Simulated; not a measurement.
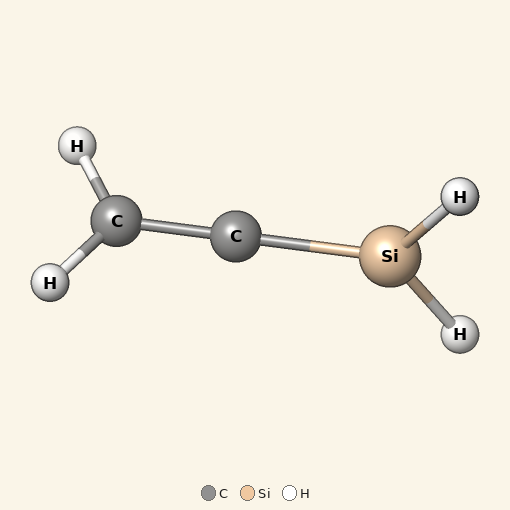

The geometry was computed by an optimisation with PBE0-D4/def2-TZVP. No frequency run is at hand to confirm it as a minimum. Properties computed with RKS PBE-D4/def2-TZVPP.

Give the dispersion correction at this level.

−11.3 kJ/mol.

Cost: the PBE-D4/def2-TZVPP run behind this (7 atoms in its input) needed 1.4 s of wall time on 2 threads of Arm Neoverse V1. The host was shared, so the time is rough. The program was a development build.
